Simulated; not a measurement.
# Quasiparticle gap of SnGeH2 (chair-type functionalised monolayer)

Aim: the quasiparticle gap of SnGeH2 (chair-type functionalised monolayer), starting from PBE.

Program: an electronic-structure code. Level of theory: PBE, then G0W0 on it, plane waves, PAW. Results are calculated unless marked as measured.

## Step 1: Set-up

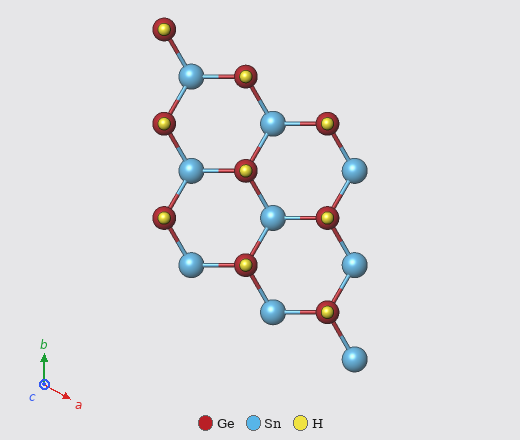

Start, viewed from above; germanium red, tin blue, hydrogen yellow. 3×3×1 cells are drawn.

The cell holds 4 atoms: 1 Ge, 1 Sn and 2 H. Cell: a = 4.222 Å, b = 4.222 Å, c = 35.300 Å, α = 90.0°, β = 90.0°, γ = 120.0°. Vacuum lies along c.

The start is a generated structure, not a measured one. The Coulomb interaction is cut off across the vacuum.

## Step 2: Relaxation

The structure is relaxed first.

This step: DFT, PBE, plane waves, PAW; PAW set soft_1.

File input.yaml:

```yaml
crystal:
  lattice:
    - [4.2221215, 0.0, 0.0]
    - [-2.11106075, 3.6564644769, 0.0]
    - [0.0, 0.0, 35.3]
  atoms:
    - { symbol: Ge, position: [0.3333333333, 0.6666666667, 0.5148347497] }
    - { symbol: Sn, position: [0.6666666667, 0.3333333333, 0.4904202078] }
    - { symbol: H, position: [0.3333333333, 0.6666666667, 0.5571265344] }
    - { symbol: H, position: [0.6666666667, 0.3333333333, 0.4428734656] }
  periodic: [true, true, false]
kpoints:
  mp_grid: { grid: [6, 6, 1] }
hamiltonian:
  xc: pbe
  pseudopotentials: { kind: paw, paw: { folder: soft_1 } }
scf:
  occupations: { method: fermi_dirac, width: 0.02 }
relax:
  f_tol: 0.01
  max_steps: 100
  cell: {}
```

On the command line:

```console
$ dft run input.yaml --threads 8 --pin off --max-ram 17510MiB --backend cpu --events-out ev --progress --plain --runs-dir out
```

Numbers of over 12 decimals in the logs are rounded to 6 here.

The program printed:

```text
Engine: dft, x86_64-unknown-linux-gnu
Pseudopotentials: kind: paw
Pseudopotential: Ge, paw, valence charge 14, recommended cutoff 420 eV (normal), soft_1/Ge.paw
Pseudopotential: Sn, paw, valence charge 14, recommended cutoff 420 eV (normal), soft_1/Sn.paw
Pseudopotential: H, paw, valence charge 1, recommended cutoff 420 eV (normal), soft_1/H.paw
Functional definition: PBE
  parameter kappa = 0.804
  parameter beta = 0.066725
  exchange = pbe_x(kappa = kappa, mu = beta*pi^2/3)
  correlation = pbe_c(beta = beta)
Crystal: 4 atoms, lattice volume = 544.963 Å³
Basis set: ecut = 420 eV, 10611 PW (Γ), exchange–correlation on 60×60×480 points (8 copies of the dense FFT grid, shifted against one another)
Bands: 19, of which v1, the nominal top of the filled ones, is band 15 counted from 1 (14 counted from 0)
Symmetry: 6 space group operations
Space group: P3m1 (ITA 156), of the structure as read, at distance tolerance 8.2e-5 Å
k-points: 7 of 36 (time reversal used)
Non-local potential: Ge, projectors of the file, l = 0: 2, l = 1: 2, l = 2: 3, l = 3: 1
Non-local potential: Sn, projectors of the file, l = 0: 2, l = 1: 2, l = 2: 2, l = 3: 1
Non-local potential: H, projectors of the file, l = 0: 2, l = 1: 1
PAW form: soft (Blöchl's): semilocal exchange-correlation on the pseudo side does not see the compensation charge
PAW one-centre angular grid: Ge, 590 points (default); XC on 64 Gauss nodes
PAW one-centre angular grid: Sn, 590 points (default); XC on 64 Gauss nodes
PAW one-centre angular grid: H, 110 points (default); XC on 64 Gauss nodes
Initial density: superposition of atomic densities (neutral atoms: chi_scale 0, normalization atom)
Initial wavefunctions: pseudopotential atomic-orbital guess
Functional: x = pbe(κ = 0.804, μ = 0.219515), c = pbe(β = 0.066725)
SCF iter   1: F=—  HF=-10350.842745 eV  |F-HF|=—  |Δ(HF+E_count)|=         —  Δρ=2.01e-2  dr2=2.10e0  ethr=3.10e-3  ⟨swp⟩=12.0  Hψ=1004  notcnv=0
preconditioner: auto → Resta (q_TF=auto, 1.683 Å⁻¹)  ε∞=1.3  [insulator: Δε(μ)=1.256 eV  Ē_g=9.143 eV  σ=0.020 eV  W_gap=1.00  n_scr=18 (ndim 8)  ℏωp=5.0 eV  f_vac=0.809  D(μ)=0.00/eV (n_scr^D=0)  ε∞_Penn≈1.3  vacuum switching on, ρ_ref=6.1e-3 e/Å³]
SCF iter   2: F=—  HF=-10350.293795 eV  |F-HF|=—  |Δ(HF+E_count)|=   5.49e-1  Δρ=7.66e-3  dr2=3.46e-1  ethr=3.10e-3  ⟨swp⟩=3.7  Hψ=286  notcnv=0
SCF iter   3: F=—  HF=-10350.273280 eV  |F-HF|=—  |Δ(HF+E_count)|=   2.05e-2  Δρ=3.16e-3  dr2=3.69e-1  ethr=1.15e-3  ⟨swp⟩=5.4  Hψ=460  notcnv=0
SCF iter   4: F=—  HF=-10350.205245 eV  |F-HF|=—  |Δ(HF+E_count)|=   6.80e-2  Δρ=1.03e-3  dr2=8.63e-3  ethr=1.15e-3  ⟨swp⟩=4.1  Hψ=316  notcnv=0
SCF iter   5: F=—  HF=-10350.205739 eV  |F-HF|=—  |Δ(HF+E_count)|=   4.94e-4  Δρ=4.31e-4  dr2=6.99e-4  ethr=2.88e-5  ⟨swp⟩=5.0  Hψ=307  notcnv=0
SCF iter   6: F=—  HF=-10350.205854 eV  |F-HF|=—  |Δ(HF+E_count)|=   1.15e-4  Δρ=1.52e-4  dr2=5.83e-5  ethr=2.33e-6  ⟨swp⟩=2.4  Hψ=275  notcnv=0
SCF iter   7: F=—  HF=-10350.205849 eV  |F-HF|=—  |Δ(HF+E_count)|=   4.48e-6  Δρ=2.70e-5  dr2=6.84e-6  ethr=1.94e-7  ⟨swp⟩=2.4  Hψ=249  notcnv=0
SCF iter   8: F=—  HF=-10350.205848 eV  |F-HF|=—  |Δ(HF+E_count)|=   8.20e-7  Δρ=7.92e-6  dr2=3.85e-7  ethr=2.28e-8  ⟨swp⟩=2.4  Hψ=241  notcnv=0
SCF iter   9: F=-10350.205848 eV  HF=-10350.205848 eV  |F-HF|=3.38e-8  |Δ(HF+E_count)|=   3.74e-9  Δρ=1.67e-6  dr2=1.41e-8  ethr=3.33e-10  ⟨swp⟩=7.3  Hψ=646  notcnv=0
SCF 1 converged in 9 iterations: F = -10350.205848 eV  dr2 = 1.41e-8
  greatest PAW one-centre occupation: 0.998 electrons in one spin orbital (limit 2), on the Ge atom at site 0 (counted from 0), in its partial waves of l = 2
relax step   1: F+E_penalty+E_count = -10350.20584842 eV  Δ(F+E_penalty+E_count) = +0.000e0 eV  max|allowed force component| = 9.270e-1 eV/Å  Δτ_max = 0.0000 Å  P = +2.139 N/m  Ω = 544.963 Å³  fix = [c, alpha, beta]  reactions: c +0.000 N/m  (9 SCF iters, dr2 threshold 1.00e-7 eV, accepted)
[...]
relax step   2: F+E_penalty+E_count = -10350.31126829 eV  Δ(F+E_penalty+E_count) = -1.054e-1 eV  max|allowed force component| = 3.055e-1 eV/Å  Δτ_max = 0.0358 Å  P = +0.910 N/m  Ω = 570.701 Å³  energy of the carried Pulay correction = -1.254e-3 eV  fix = [c, alpha, beta]  reactions: c +0.000 N/m  (7 SCF iters, dr2 threshold 4.00e-7 eV, accepted)
[...]
relax step   3: F+E_penalty+E_count = -10350.32760261 eV  Δ(F+E_penalty+E_count) = -1.633e-2 eV  max|allowed force component| = 1.619e-1 eV/Å  Δτ_max = 0.0160 Å  P = -0.045 N/m  Ω = 588.861 Å³  energy of the carried Pulay correction = -2.104e-3 eV  fix = [c, alpha, beta]  reactions: c -0.000 N/m  (6 SCF iters, dr2 threshold 4.00e-7 eV, accepted)
[...]
relax step   4: F+E_penalty+E_count = -10350.31448283 eV  Δ(F+E_penalty+E_count) = +1.312e-2 eV  max|allowed force component| = 3.958e-1 eV/Å  Δτ_max = 0.0586 Å  P = +0.029 N/m  Ω = 598.417 Å³  energy of the carried Pulay correction = -2.541e-3 eV  fix = [c, alpha, beta]  (6 SCF iters, dr2 threshold 4.00e-7 eV, rejected (line search))
[...]
relax step   5: F+E_penalty+E_count = -10350.32958722 eV  Δ(F+E_penalty+E_count) = -1.985e-3 eV  max|allowed force component| = 6.153e-3 eV/Å  Δτ_max = 0.0168 Å  P = -0.002 N/m  Ω = 591.062 Å³  energy of the carried Pulay correction = -2.205e-3 eV  fix = [c, alpha, beta]  reactions: c -0.000 N/m  (10 SCF iters, accepted)
[...]
relax step   6: F+E_penalty+E_count = -10350.33234555 eV  Δ(F+E_penalty+E_count) = -2.758e-3 eV  max|allowed force component| = 7.979e-3 eV/Å  Δτ_max = 0.0000 Å  P = +0.013 N/m  Ω = 591.062 Å³  fix = [c, alpha, beta]  reactions: c +0.000 N/m  stress off target by 1.34e-2 N/m on what of the cell is left free  SCF on the basis re-selected at this cell (its energy is not comparable with the rows above)  (8 SCF iters)
basis re-selected at this cell: Δ(F+E_penalty+E_count) = -2.758e-3 eV, ΔP = +0.016 N/m vs the last step (what re-selecting the basis moved, of the pressure what is left beyond the Pulay correction that the steps carried, after the strain that the cell walked since its last selection, with what the two solves' SCF thresholds leave and, on support functions, any second-order correction that the steps lacked; it is no m [...]
SCF converged after 8 iterations
Free energy (F): -10350.332346 eV
Harris-Foulkes:  -10350.332346 eV  (|F-HF|=1.04e-10)
Internal energy: -10350.332346 eV  (E = F + TS)
E sigma→0 (E₀):  -10350.332346 eV
Entropy (-TS):   -0.000000 eV (-0.000 meV/atom)
Fermi energy:    -4.655955 eV
--- Per-component energies (eV) ---
  E_band       = -640.183188
  E_kinetic    = 285.536689
  E_local      = -42154.657576  (includes V_loc(G=0)·N_el)
  E_nonlocal   = 364.178922
  E_hartree    = 20824.837933
  E_xc         = -213.242012
  E_vxc        = -165.607841  (∫ρ·V_xc dr)
  E_paw        = -6385.595661  (= ΣΔE_a)
  E_vpaw       = -619.307962  (= ΣTr[D̂ρ^β])
  E_aug_tail   = -0.001518  (compensation charges beyond the density's cutoff)
  E_ewald      = 16928.610878
  E_smearing   = -0.000000  (= −TS)
  E_closure    = -0.000000  (closes the sum)
  Σ components = -10350.332346   (vs F -10350.332346, Δ=0.00e0)
--- Forces (eV/Å), atoms counted from 1 ---
  atom   1  Ge     0.00000000    -0.00000000     0.00797927
  atom   2  Sn     0.00000000     0.00000000    -0.00551301
  atom   3  H      0.00000000     0.00000000    -0.00325550
  atom   4  H     -0.00000000     0.00000000     0.00079080
  max |Σ_I F_I| component: 1.56e-6 eV/Å
--- 2D stress c σ (N/m, compression-positive) ---
        0.013444       0.000000       0.000000
        0.000000       0.013444      -0.000000
        0.000000      -0.000000       0.000000
  P = ½ c Tr σ = 0.0134 N/m
--- Relaxed structure (5 steps of the walk, 4 accepted, 1 SCFs on fresh bases) ---
  F+E_penalty+E_count = -10350.33234555 eV   max|allowed force component| = 7.979e-3 eV/Å   (the final SCF, on the basis selected at the relaxed cell)
  cell:  # Å, volume = 591.0615 Å³
    - [4.397073, 1.2949016079676499e-17, 0]
    - [-2.198537, 3.807977, 0]
    - [0, 0, 35.3]
  atoms:
    - { symbol: Ge, position: [0.333333, 0.666667, 0.513606] }
    - { symbol: Sn, position: [0.666667, 0.333333, 0.491594] }
    - { symbol: H, position: [0.333333, 0.666667, 0.557631] }
    - { symbol: H, position: [0.666667, 0.333333, 0.442423] }
```

Elapsed: 5.2 s, on 8 threads of INTEL XEON PLATINUM 8581C at 2.10GHz (Emerald Rapids), shared host; peak memory 0.94 GiB.

Step by step:

```
step  energy less that of the first step (eV)  largest force component (eV/Å)  volume (Å³)
   1                                   0.0000                          0.9270       544.96
   2                                  -0.1054                          0.3055       570.70
   3                                  -0.1218                          0.1619       588.86
   4                                  -0.1086                          0.3958       598.42
   5                                  -0.1237                          0.0062       591.06
  6*                                  -0.1265                          0.0080       591.06
```

Relaxation steps marked * repeat the geometry before them on a plane-wave basis chosen anew for their cell, so energy and pressure can jump there. Relaxation step 4 was tried and not accepted.

The run keeps the 6 symmetry operations that it works with, so distortions that break them were not tested.

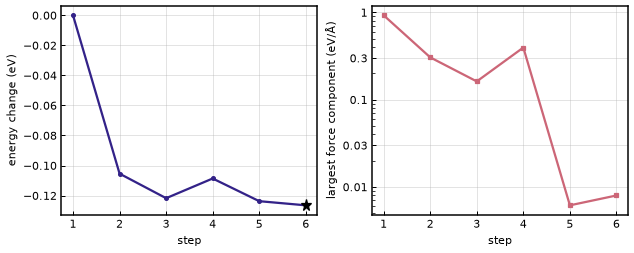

Energy and largest force along the relaxation. Stars mark steps on a basis chosen anew.

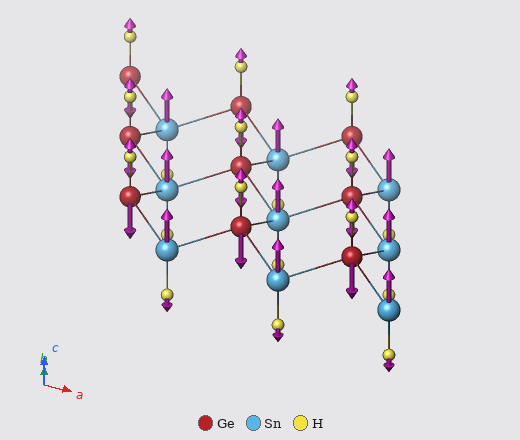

Displacements in the relaxation, exaggerated, measured against the changing cell; the longest in the cell stands for 0.04 Å. 3×3×1 cells are drawn.

```
cell as run  before  after  change
      a (Å)   4.222  4.397  +4.1 %
      b (Å)   4.222  4.397  +4.1 %
```

The atoms that moved most (Å, along periodic axes as changes of fractional coordinates times the final cell, across vacuum about the mean position):

```
atom     dx     dy      dz  length
 Ge1  0.000  0.000  -0.043   0.043
 Sn2  0.000  0.000   0.041   0.041
  H3  0.000  0.000   0.018   0.018
  H4  0.000  0.000  -0.016   0.016
```

The relaxed structure:

```xyz
4
Lattice="4.3971 0.0000 0.0000 -2.1985 3.8080 0.0000 0.0000 0.0000 35.3000" Properties=species:S:1:pos:R:3
Ge    0.0000    2.5387   18.1303
Sn    2.1985    1.2693   17.3533
H     0.0000    2.5387   19.6844
H     2.1985    1.2693   15.6175
```

## Step 3: The PBE band structure

Levels along a band path and on the mesh show where this functional puts the band edges.

The cell differs from the one that the last finished run ended in (c 35.300 → 31.300 Å).

File input.yaml:

```yaml
crystal:
  lattice:
    - [4.397073052, 0.0, 0.0]
    - [-2.198536526, 3.8079769653, 0.0]
    - [0.0, 0.0, 31.3]
  atoms:
    - { symbol: Ge, position: [0.3333333333, 0.6666666667, 0.5153142298] }
    - { symbol: Sn, position: [0.6666666667, 0.3333333333, 0.4904890664] }
    - { symbol: H, position: [0.3333333333, 0.6666666667, 0.5649653993] }
    - { symbol: H, position: [0.6666666667, 0.3333333333, 0.4350346007] }
  periodic: [true, true, false]
kpoints:
  mp_grid: { grid: [6, 6, 1] }
  band_path:
    path:
      - [0, 0, 0]
      - [0.5, 0, 0]
      - [0.3333333333333, 0.3333333333333, 0]
      - [0, 0, 0]
    npoints: 10
hamiltonian:
  xc: pbe
  pseudopotentials: { kind: paw, paw: { folder: soft_1 } }
scf:
  occupations: { method: fermi_dirac, width: 0.02 }
  n_extra_bands: 5
output:
  eigenvalues: true
  forces: true
  stress: true
  write_density: true
  write_potential: true
  elf: true
  volumetric_format: npy
```

The program printed:

```text
[...]
Crystal: 4 atoms, lattice volume = 524.086 Å³
Basis set: ecut = 420 eV, 10383 PW (Γ), exchange–correlation on 60×60×432 points (8 copies of the dense FFT grid, shifted against one another)
Bands: 20, of which v1, the nominal top of the filled ones, is band 15 counted from 1 (14 counted from 0)
Symmetry: 6 space group operations
[...]
k-points: 7 of 36 (time reversal used)
[...]
SCF iter   1: F=—  HF=-10350.926504 eV  |F-HF|=—  |Δ(HF+E_count)|=         —  Δρ=1.97e-2  dr2=1.99e0  ethr=3.10e-3  ⟨swp⟩=11.4  Hψ=1065  notcnv=0
[...]
SCF iter   9: F=-10350.332370 eV  HF=-10350.332370 eV  |F-HF|=2.94e-8  |Δ(HF+E_count)|=   1.91e-8  Δρ=1.70e-6  dr2=1.39e-8  ethr=3.33e-10  ⟨swp⟩=24.1  Hψ=1393  notcnv=0
SCF 1 converged in 9 iterations: F = -10350.332370 eV  dr2 = 1.39e-8
[...]
NSCF: frozen V_eff on 31 k-points
WARN: The output density's exchange-correlation potential varies sharply where the density is thin. Do not read a vacuum level from v_tot or v_xc, or from such a field of the output density. On a cell that repeats whose density bears no net charge and no dipole along the vacuum's axis use v_es (v_loc + v_h of the components); under efield.dipole_correction with no amplitude use v_es + v_field, which holds any externa [...]
SCF converged after 9 iterations
Free energy (F): -10350.332370 eV
[...]
Internal energy: -10350.332370 eV  (E = F + TS)
E sigma→0 (E₀):  -10350.332370 eV
Entropy (-TS):   -0.000000 eV (-0.000 meV/atom)
Fermi energy:    -4.655924 eV
[...]
--- Forces (eV/Å), atoms counted from 1 ---
  atom   1  Ge     0.00000000    -0.00000000     0.00798198
  atom   2  Sn    -0.00000000     0.00000000    -0.00554192
  atom   3  H      0.00000000     0.00000000    -0.00325879
  atom   4  H     -0.00000000     0.00000000     0.00082814
  max |Σ_I F_I| component: 9.39e-6 eV/Å
--- 2D stress c σ (N/m, compression-positive) ---
        0.013550       0.000000       0.000000
        0.000000       0.013550       0.000000
        0.000000       0.000000       0.000000
  P = ½ c Tr σ = 0.0136 N/m
--- Band table (eV; the first three rows and the last of 7) ---
  k-point 0: bands = [... 11 lower, -10.6570, -7.2343, -4.9673, -4.9673, -4.3584, -1.2110 (-1.2110°), -1.1677, -1.1677, ... 1 higher]
  k-point 1: bands = [... 11 lower, -10.7338, -7.2884, -6.7607, -5.4100, -2.9577, -1.2369 (-1.2369°), -0.9751 (-0.9751°), -0.3683, ... 1 higher]
  k-point 2: bands = [... 11 lower, -11.2481, -8.0153, -7.3667, -6.0367, -3.1019, -1.0079, -0.5996 (-0.5996°), 0.4550, ... 1 higher]
  k-point 6: bands = [... 11 lower, -12.1599, -7.9204, -7.7019, -7.5603, -0.7769, -0.7682, -0.7657, 0.7167, ... 1 higher]
  ° read free of the cell's end (the report's vacuum.weakly_bound_levels)
```

Run time: 2.3 s. Hardware: 8 threads; peak memory 0.96 GiB; 15 s of CPU time.

Reading the cycles: dr2 is the Hartree energy of the density residual (eV), the measure of convergence; HF is the Harris–Foulkes estimate of the energy, which meets the free energy F at convergence.

Numbers from this step:

| Item | Value |
| --- | --- |
| filled bands | 15 |
| gap | 0.6089 eV |
| valence top at | Γ |
| conduction bottom at | Γ |
| least direct gap | 0.6089 eV |
| cell height | 31.30 Å |
| thickness between outer atoms | 4.067 Å |
| ionisation potential (top face) | 4.874 eV |
| electron affinity (top face) | 4.265 eV |

Over mesh and path the gap is 0.609 eV, direct, at k = Γ. The program's warnings for this run: xc potential rough in thin density.

The electronic bands at the labelled points (eV, zero at the top of the highest nominally filled band):

```csv
point,band 12,band 13,band 14,band 15,band 16,band 17,band 18,band 19
Γ,-5.69,-2.27,0.00,0.00,0.61,3.76,3.80,3.80
M,-6.91,-3.26,-2.52,-1.32,1.75,3.68,4.42,6.07
K,-7.19,-2.95,-2.73,-2.59,4.19,4.20,4.20,5.68
Γ,-5.69,-2.27,0.00,0.00,0.61,3.76,3.80,3.80
```

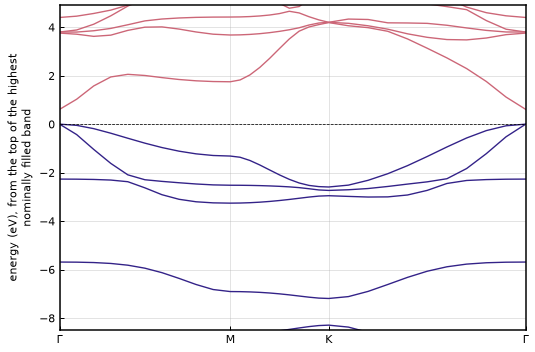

Electronic bands along the path; lines of filled and empty bands in two colours.

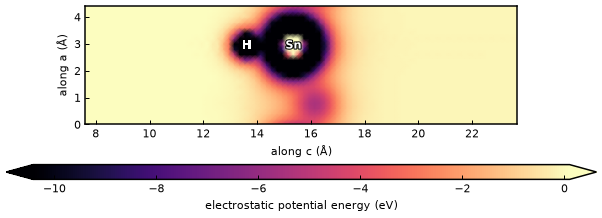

Electrostatic potential energy in the ca plane at fractional y = 0.333, with atoms of Sn and H within 0.2 Å of it. With pseudopotentials it is smooth inside the atoms' cores, unlike the true potential. The far vacuum is left out of the map.

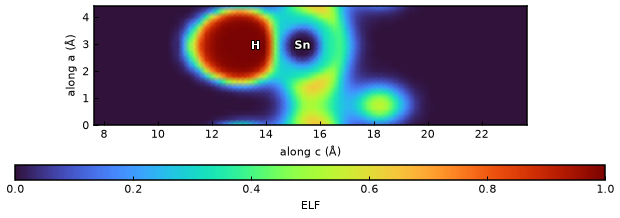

ELF in the ca plane at fractional y = 0.333, with atoms of Sn and H within 0.2 Å of it. It is the smooth field of the valence electrons, not physical close to the nuclei. The far vacuum is left out of the map.

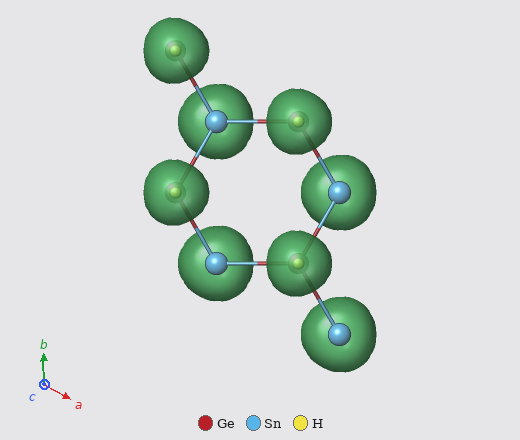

Surface of ELF = 0.85. 2×2×1 cells are drawn.

(Continued in part 2 of 2.)

[Paths, hosts, dates, memory and timing lines, banners, echoed tables and standing remarks are left out of the program output.]

[Logs are printed without paths, hosts, clocks, repeated set-up lines and the standing remarks that a program may print on its own settings, such as how far it seeks lower states.]

[Runs of the session that timed out or met a known fault of the program may be left out.]

[Cells called generated may have been cut or substituted from an entry of the Crystallography Open Database or the Materials Project.]

[Hosts, paths, dates, database ids (printed as entryN), source tags and the programs' standing remarks are cut or masked in the printed files.]
